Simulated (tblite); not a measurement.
## C$_{3}$H$_{14}$OSi$_{3}$: geometry relaxation

System: C$_{3}$H$_{14}$OSi$_{3}$, SMILES CCC[SiH2][SiH2]O[SiH3].
Method: GFN2-xTB geometry optimisation, gas phase (tblite 0.8.0).

It belongs to a series of runs on one base structure; here: H on Si replaced by nPr.

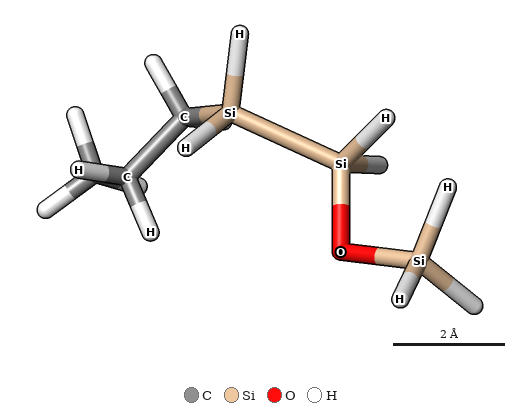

The input geometry (stick view, seen at a tilt).

### Input file
```
{"job": {"kind": "relax", "xc": "GFN2-xTB", "basis": "xTB"}, "charge": 0, "multiplicity": 1}
C     -3.578700    -0.405500    -0.569300
C     -2.300000    -0.611200     0.190600
C     -1.595000     0.709200     0.303100
Si     0.001600     0.658600     1.203100
Si     1.792500     0.636300    -0.086300
O      2.466300    -0.946600    -0.288400
Si     4.191100    -0.811400    -0.259600
H     -4.243000    -1.294200    -0.556400
H     -4.111700     0.407500    -0.015600
H     -3.326400    -0.091200    -1.579700
H     -2.599100    -1.039900     1.189800
H     -1.675200    -1.372000    -0.313400
H     -2.294000     1.382000     0.894600
H     -1.522000     1.165100    -0.705700
H      0.141200     1.848200     2.102400
H      0.122700    -0.523100     2.123100
H      2.841400     1.418600     0.627300
H      1.582300     1.250400    -1.406400
H      4.794100    -1.905500     0.551100
H      4.742600    -0.931200    -1.596800
H      4.560500     0.472800     0.346900
```

The first line tells a small driver script what to run in tblite; the rest is the geometry in Å.

Machine: 1 CPU thread, shared host.

Launch command:
```bash
OMP_NUM_THREADS=1 python <driver script> task.json out
```

### What the program printed
```
step      E/eV     max force
  0    -622.26886    3.080
  1    -622.61695    2.159
  2    -622.77305    0.821
  3    -622.85098    1.015
  4    -622.97389    0.741
  5    -623.03943    0.784
  6    -623.10865    0.887
  7    -623.16264    0.682
  8    -623.20409    0.464
  9    -623.23867    0.522
 10    -623.26910    0.523
 11    -623.30433    0.540
 12    -623.34274    0.424
 13    -623.37130    0.329
 14    -623.38534    0.262
 15    -623.39565    0.252
 16    -623.40932    0.233
 17    -623.42249    0.273
 18    -623.43529    0.232
 19    -623.44721    0.213
 20    -623.45785    0.206
 21    -623.46747    0.213
 22    -623.47528    0.184
 23    -623.48096    0.189
 24    -623.48620    0.171
 25    -623.49212    0.173
 26    -623.49856    0.211
 27    -623.50445    0.167
 28    -623.50885    0.171
 29    -623.51203    0.123
 30    -623.51482    0.116
 31    -623.51752    0.141
 32    -623.52023    0.194
 33    -623.52300    0.224
 34    -623.52593    0.163
 35    -623.52884    0.095
 36    -623.53030    0.083
 37    -623.53204    0.093
 38    -623.53410    0.098
 39    -623.53657    0.135
 40    -623.53888    0.141
 41    -623.54083    0.113
 42    -623.54263    0.079
 43    -623.54435    0.098
 44    -623.54602    0.107
 45    -623.54749    0.080
 46    -623.54867    0.069
 47    -623.54968    0.084
 48    -623.55074    0.089
 49    -623.55153    0.075
 50    -623.55210    0.046
 51    -623.55254    0.045
 52    -623.55296    0.052
 53    -623.55339    0.058
 54    -623.55382    0.054
 55    -623.55417    0.043
 56    -623.55443    0.034
 57    -623.55462    0.030
 58    -623.55478    0.026
 59    -623.55494    0.026
 60    -623.55511    0.032
 61    -623.55528    0.029
 62    -623.55545    0.030
 63    -623.55564    0.030
 64    -623.55586    0.033
 65    -623.55610    0.037
 66    -623.55635    0.040
 67    -623.55663    0.039
 68    -623.55700    0.055
 69    -623.55749    0.068
 70    -623.55807    0.062
 71    -623.55865    0.065
 72    -623.55919    0.057
 73    -623.55975    0.071
 74    -623.56043    0.082
 75    -623.56127    0.077
 76    -623.56224    0.076
 77    -623.56295    0.061
 78    -623.56385    0.071
 79    -623.56480    0.087
 80    -623.56588    0.068
 81    -623.56679    0.069
 82    -623.56775    0.072
 83    -623.56874    0.101
 84    -623.57000    0.101
 85    -623.57130    0.082
 86    -623.57258    0.068
 87    -623.57298    0.050
 88    -623.57397    0.066
 89    -623.57483    0.103
 90    -623.57599    0.091
 91    -623.57751    0.063
 92    -623.57963    0.084
 93    -623.58010    0.138
 94    -623.58150    0.066
 95    -623.58295    0.071
 96    -623.58556    0.109
 97    -623.58723    0.103
 98    -623.58933    0.104
 99    -623.59113    0.123
100    -623.59180    0.132
101    -623.59349    0.087
102    -623.59461    0.078
103    -623.59557    0.065
104    -623.59643    0.065
105    -623.59725    0.059
106    -623.59816    0.058
107    -623.59888    0.047
108    -623.59946    0.077
109    -623.60002    0.063
110    -623.60064    0.054
111    -623.60116    0.047
112    -623.60169    0.058
113    -623.60217    0.057
114    -623.60286    0.048
115    -623.60336    0.051
116    -623.60428    0.060
117    -623.60501    0.056
118    -623.60557    0.048
119    -623.60596    0.043
120    -623.60636    0.048
121    -623.60684    0.056
122    -623.60746    0.072
123    -623.60818    0.078
124    -623.60896    0.075
125    -623.60967    0.077
126    -623.61031    0.074
127    -623.61095    0.057
128    -623.61162    0.063
129    -623.61247    0.077
130    -623.61347    0.086
131    -623.61468    0.072
132    -623.61578    0.076
133    -623.61696    0.070
134    -623.61792    0.084
135    -623.61915    0.103
136    -623.62039    0.093
137    -623.62173    0.079
138    -623.62228    0.044
139    -623.62280    0.048
140    -623.62322    0.044
141    -623.62369    0.044
142    -623.62414    0.045
143    -623.62453    0.044
144    -623.62470    0.059
145    -623.62492    0.039
146    -623.62506    0.026
147    -623.62523    0.018
148    -623.62533    0.018
149    -623.62542    0.015
150    -623.62549    0.019
151    -623.62557    0.019
152    -623.62565    0.019
153    -623.62574    0.019
154    -623.62583    0.021
155    -623.62592    0.027
156    -623.62600    0.030
157    -623.62609    0.029
158    -623.62620    0.029
159    -623.62632    0.024
160    -623.62648    0.022
161    -623.62663    0.022
162    -623.62677    0.025
163    -623.62689    0.027
164    -623.62700    0.031
165    -623.62714    0.030
166    -623.62732    0.028
167    -623.62754    0.029
168    -623.62776    0.029
169    -623.62802    0.024
170    -623.62823    0.027
171    -623.62840    0.025
172    -623.62851    0.029
173    -623.62860    0.020
174    -623.62866    0.014
175    -623.62870    0.017
176    -623.62873    0.012
177    -623.62877    0.013
178    -623.62881    0.014
179    -623.62887    0.019
180    -623.62894    0.022
181    -623.62900    0.020
182    -623.62906    0.015
183    -623.62911    0.018
184    -623.62917    0.020
185    -623.62924    0.016
186    -623.62930    0.014
187    -623.62936    0.014
188    -623.62940    0.015
189    -623.62942    0.011
190    -623.62944    0.008
```

### Trajectory as extended XYZ (Å, eV, eV/Å), 5 of the 191 frames kept, from step=0 to step=190
```
21
Properties=species:S:1:pos:R:3:forces:R:3 step=0 energy=-622.26886
C    -3.5787   -0.4055   -0.5693   -1.0680   0.2560   0.4170
C    -2.3000   -0.6112    0.1906   -0.1850  -1.5500   0.6150
C    -1.5950    0.7092    0.3031   -1.7040   1.2840   0.1240
Si    0.0016    0.6586    1.2031    0.7740  -0.4500   2.0430
Si    1.7925    0.6363   -0.0863    1.2330  -1.0990  -0.9070
O     2.4663   -0.9466   -0.2884    1.8130   2.4670   0.3350
Si    4.1911   -0.8114   -0.2596   -0.8740  -1.1000   0.3010
H    -4.2430   -1.2942   -0.5564    0.5160   0.5010  -0.2520
H    -4.1117    0.4075   -0.0156    0.0910  -0.5080  -0.8010
H    -3.3264   -0.0912   -1.5797   -0.4600  -0.0360  -0.0240
H    -2.5991   -1.0399    1.1898    0.6600   0.4950  -0.6580
H    -1.6752   -1.3720   -0.3134   -0.1210   0.3110   0.2100
H    -2.2940    1.3820    0.8946    0.6320  -0.4740  -0.6930
H    -1.5220    1.1651   -0.7057    0.0590  -0.2030   0.4860
H     0.1412    1.8482    2.1024   -0.2050  -0.2850  -0.2020
H     0.1227   -0.5231    2.1231   -0.3740   0.3800  -0.1240
H     2.8414    1.4186    0.6273   -0.5640   0.1260  -0.2890
H     1.5823    1.2504   -1.4064    0.2730  -0.1470  -0.0400
H     4.7941   -1.9055    0.5511   -0.5370   0.2980  -0.1880
H     4.7426   -0.9312   -1.5968   -0.2100   0.0830  -0.2110
H     4.5605    0.4728    0.3469    0.2480  -0.3460  -0.1420
21
Properties=species:S:1:pos:R:3:forces:R:3 step=48 energy=-623.55074
C    -3.6182   -0.4490   -0.5828   -0.0020   0.0230  -0.0090
C    -2.3168   -0.6025    0.1941    0.0140  -0.0020   0.0160
C    -1.6095    0.7362    0.3850    0.0280   0.0110   0.0070
Si    0.0641    0.5997    1.3071   -0.0240   0.0160   0.0780
Si    1.8207    1.0095   -0.1298   -0.0210  -0.0160   0.0290
O     2.9432   -0.1350    0.1572    0.0220   0.0130  -0.0080
Si    4.3239   -0.9149   -0.1732   -0.0120  -0.0170   0.0150
H    -4.1210   -1.4073   -0.6942    0.0010   0.0080  -0.0010
H    -4.2861    0.2363   -0.0659   -0.0360  -0.0120   0.0280
H    -3.4238   -0.0418   -1.5722    0.0080  -0.0170  -0.0470
H    -2.5309   -1.0360    1.1721   -0.0070  -0.0140   0.0320
H    -1.6590   -1.2971   -0.3329    0.0140   0.0120  -0.0280
H    -2.2749    1.4052    0.9333   -0.0070  -0.0180  -0.0130
H    -1.4583    1.1939   -0.5958   -0.0100   0.0090  -0.0050
H    -0.0132    1.5734    2.4199    0.0620  -0.0300  -0.0570
H     0.0901   -0.7062    1.9897   -0.0020  -0.0150  -0.0110
H     2.4909    2.2993    0.0731    0.0290   0.0300  -0.0060
H     1.5237    0.9267   -1.5668   -0.0180  -0.0010  -0.0330
H     4.1827   -2.1786    0.5468    0.0000   0.0350  -0.0210
H     4.4263   -1.0939   -1.6213   -0.0120  -0.0230   0.0100
H     5.4373   -0.1007    0.3109   -0.0260   0.0070   0.0250
21
Properties=species:S:1:pos:R:3:forces:R:3 step=95 energy=-623.58295
C    -3.5014   -0.4152   -0.5956   -0.0050   0.0040  -0.0180
C    -2.1500   -0.5619    0.0938   -0.0120  -0.0270  -0.0160
C    -1.6036    0.7593    0.6265    0.0280  -0.0300  -0.0170
Si    0.1995    0.5610    1.2305    0.0190  -0.0260  -0.0080
Si    1.6710    1.0822   -0.4675   -0.0130  -0.0360  -0.0070
O     3.0338    0.2226   -0.2458   -0.0310   0.0270   0.0180
Si    4.1211   -0.9334    0.0404    0.0710   0.0000  -0.0080
H    -3.9017   -1.3921   -0.8574   -0.0170  -0.0090  -0.0070
H    -4.2167    0.0877    0.0514    0.0100  -0.0080   0.0420
H    -3.4027    0.1661   -1.5095    0.0060   0.0450  -0.0060
H    -2.2415   -1.2610    0.9268   -0.0150  -0.0320   0.0000
H    -1.4385   -0.9903   -0.6168    0.0030  -0.0160  -0.0130
H    -2.2483    1.1106    1.4317   -0.0100   0.0070   0.0090
H    -1.6607    1.5086   -0.1655    0.0130   0.0380   0.0000
H     0.3796    1.3826    2.4398   -0.0140   0.0620   0.0180
H     0.3160   -0.8226    1.7309    0.0110  -0.0050   0.0150
H     2.1305    2.4777   -0.4848    0.0200  -0.0290  -0.0140
H     1.2456    0.7353   -1.8317   -0.0250   0.0140  -0.0040
H     3.5279   -1.9276    0.9315   -0.0590  -0.0090   0.0100
H     4.4871   -1.5225   -1.2460   -0.0230   0.0050  -0.0150
H     5.2440   -0.2501    0.6714    0.0430   0.0260   0.0210
21
Properties=species:S:1:pos:R:3:forces:R:3 step=142 energy=-623.62414
C    -3.4778   -0.3497   -0.5771   -0.0080   0.0110   0.0110
C    -2.0368   -0.4802   -0.0975   -0.0020  -0.0090  -0.0080
C    -1.5987    0.7081    0.7529   -0.0120  -0.0150   0.0110
Si    0.2339    0.5982    1.2650    0.0080   0.0180   0.0270
Si    1.5611    0.8899   -0.5956    0.0230   0.0130  -0.0370
O     2.9476    0.0659   -0.3913    0.0130  -0.0090   0.0140
Si    4.0956   -0.9350    0.1411    0.0220   0.0020   0.0170
H    -3.7620   -1.2105   -1.1795   -0.0180   0.0090   0.0300
H    -4.1541   -0.2775    0.2730   -0.0080  -0.0220  -0.0240
H    -3.5978    0.5460   -1.1832    0.0040   0.0100  -0.0040
H    -1.9361   -1.3972    0.4890    0.0050   0.0180  -0.0260
H    -1.3794   -0.5677   -0.9668   -0.0060  -0.0140   0.0110
H    -2.2370    0.7714    1.6354   -0.0020  -0.0200  -0.0010
H    -1.7654    1.6297    0.1909   -0.0080   0.0070  -0.0140
H     0.4452    1.6406    2.2878    0.0060  -0.0100   0.0150
H     0.4129   -0.6805    1.9817   -0.0030   0.0230  -0.0080
H     2.0076    2.2689   -0.8360    0.0070  -0.0050   0.0060
H     1.0321    0.3834   -1.8706   -0.0010  -0.0140  -0.0020
H     3.4750   -1.8821    1.0697    0.0080   0.0190  -0.0110
H     4.6317   -1.6081   -1.0393   -0.0080   0.0020  -0.0070
H     5.0934   -0.0968    0.8045   -0.0210  -0.0130  -0.0020
21
Properties=species:S:1:pos:R:3:forces:R:3 step=190 energy=-623.62944
C    -3.5185   -0.3459   -0.5533   -0.0020   0.0000   0.0040
C    -2.0474   -0.4421   -0.1630   -0.0040  -0.0010   0.0000
C    -1.6213    0.7055    0.7473   -0.0020  -0.0010   0.0000
Si    0.2152    0.6191    1.2544    0.0020  -0.0020   0.0000
Si    1.5937    0.8550   -0.5799   -0.0010  -0.0040   0.0010
O     3.0234    0.1782   -0.2002    0.0040   0.0020  -0.0040
Si    4.1432   -0.9272    0.1592    0.0010   0.0000   0.0040
H    -3.8027   -1.1717   -1.2022    0.0050   0.0010   0.0010
H    -4.1484   -0.3735    0.3336   -0.0030   0.0000   0.0000
H    -3.7121    0.5870   -1.0791    0.0010   0.0010  -0.0050
H    -1.8743   -1.3919    0.3485   -0.0010   0.0030  -0.0020
H    -1.4346   -0.4383   -1.0681   -0.0060   0.0010   0.0000
H    -2.2481    0.6983    1.6404   -0.0030  -0.0010  -0.0010
H    -1.8231    1.6525    0.2418    0.0050   0.0030  -0.0020
H     0.4149    1.6737    2.2674    0.0000  -0.0010   0.0030
H     0.3853   -0.6465    1.9954    0.0080   0.0000  -0.0010
H     1.9725    2.2278   -0.9372   -0.0040  -0.0010   0.0010
H     1.1576    0.1914   -1.8187   -0.0010  -0.0020   0.0030
H     3.5283   -1.9177    1.0434    0.0000   0.0000   0.0020
H     4.5791   -1.5381   -1.0949    0.0020   0.0000  -0.0030
H     5.2084   -0.1789    0.8195    0.0000   0.0020   0.0000
```

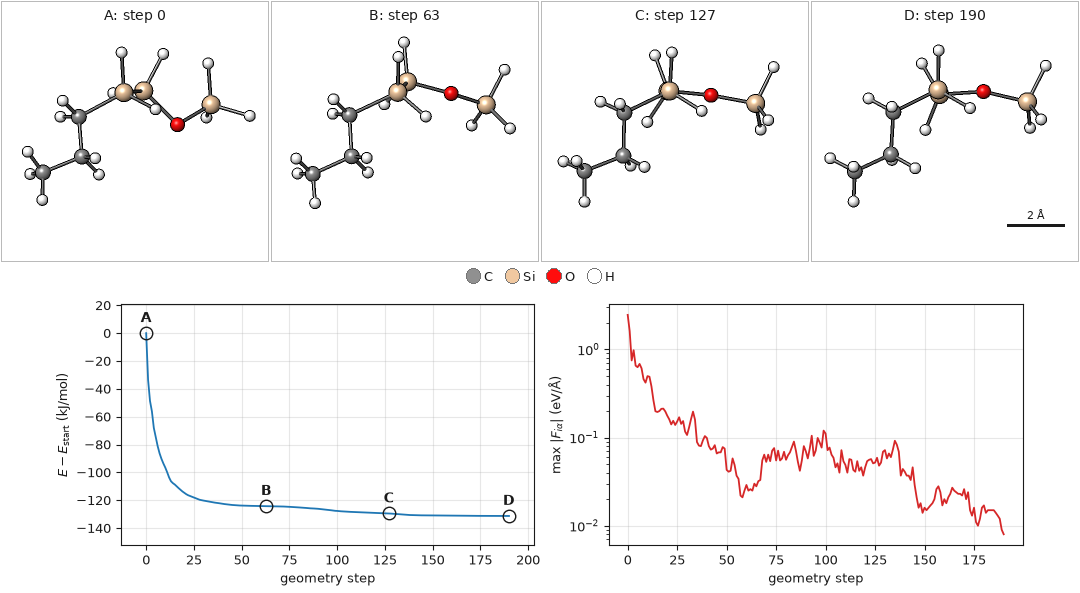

Frames of the relaxation (ball-and-stick view, seen at a tilt) above the curves, on which the letters mark them (steps are counted from 0).

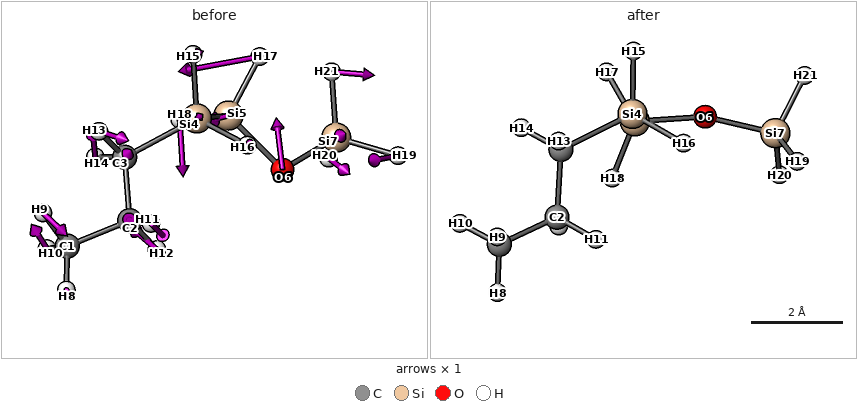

Before (left) and after (right) the relaxation, at one scale (ball-and-stick view, seen at a tilt). The pink arrows give the displacements, at true length. The largest move after the best rigid fit is that of H17, 2.06 Å. Largest moves by element: H 2.06 Å, O 1.26 Å, Si 0.62 Å, C 0.43 Å. Among the contacts that change: O6–Si7 1.730 → 1.614 Å, Si5–O6 1.732 → 1.627 Å, Si4–Si5 2.207 → 2.307 Å, C3–Si4 1.833 → 1.907 Å. Among the angles that change: Si5–O6–Si7 108.3° → 161.2°, Si4–Si5–H17 106.6° → 116.3°, Si5–Si4–H16 106.5° → 114.7°. After 190 geometry steps the energy has fallen by 131.3 kJ/mol. Largest force component: 2.5 eV/Å at the start, 0.008 eV/Å at the end. (Atoms are counted from 1 in the order of the input.)

### Key numbers

| quantity | value |
| --- | --- |
| outcome | converged |
| total energy | −623.6294 eV |
| wall time | 6.9 s |
| peak memory | 0.18 GiB |

Hardware: one thread of Intel Xeon at 2.5 GHz. The machine was shared with other jobs.
